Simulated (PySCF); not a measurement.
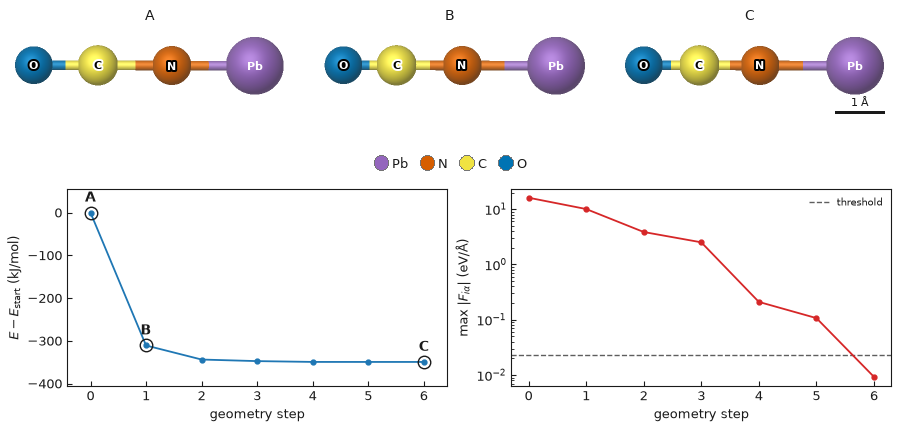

Frames of a relaxation of PbCNO (charge +3), marked on the history of the run. Style: ball-and-stick. Shown face on.

The start is a saddle point found before, displaced along its imaginary mode.

The calculation used RKS r2SCAN, Pb def2-SVP with ECP60, N def2-SVP, C def2-SVP, O def2-SVP; non-relativistic Hamiltonian with scalar-relativistic core potentials; density fitting in PySCF.

The input:
```
mol = gto.M(atom='''
Pb    -0.00000    -0.00000    -0.54581
N      0.00000     0.00000     1.17444
C      0.00000     0.00000     2.70879
O      0.00000     0.00000     4.03650''',
    basis={'Pb': 'def2-SVP', 'N': 'def2-SVP', 'C': 'def2-SVP', 'O': 'def2-SVP'},
    ecp={'Pb': 'def2-SVP'},
    charge=3, spin=0)
mf = dft.RKS(mol, xc='R2SCAN')
mf.grids.atom_grid = (50, 194)  # f atoms: at least (60, 302), unpruned
mf = mf.density_fit()  # Pb def2-universal-JKFIT, N def2-universal-JKFIT, C def2-universal-JKFIT, O def2-universal-JKFIT
mf.conv_tol = 1e-08; mf.max_cycle = 55
mf.kernel(dm0)
# quasi-Newton relaxation in Cartesian coordinates to a largest gradient under 0.00045 Eh/bohr, steps kept in the point group
```

Run as
```bash
OMP_NUM_THREADS=2 python run.py
```

**What happens along the run?**

The atom that moves furthest after the best rigid fit is N2 (0.24 Å). By element the largest moves are N 0.24 Å, O 0.21 Å, C 0.03 Å, Pb 0.01 Å. Among the contacts that change: N2–C3 1.534 → 1.258 Å, Pb1–N2 1.720 → 1.971 Å, C3–O4 1.328 → 1.151 Å. After 6 geometry steps the energy has fallen by 349.3 kJ/mol. Largest force component: 16 eV/Å at the start, 0.0093 eV/Å at the end. From step 0 to 1: N and O atoms move most (0.20 Å), energy −310.8 kJ/mol. From step 1 to 6: C3 moves most (0.06 Å), energy −38.5 kJ/mol.

```csv
step,"E − E(0), kJ/mol","largest force component, eV/Å"
0,0.00,16.1378
1,-310.84,10.0736
2,-343.71,3.8693
3,-347.39,2.5183
4,-349.29,0.2106
5,-349.33,0.1073
6,-349.34,0.0093
```

The PySCF run behind this (4 atoms in its input) needed 3.1 min of wall time on 2 threads of Arm Neoverse V1. The host was shared, so the time is rough.
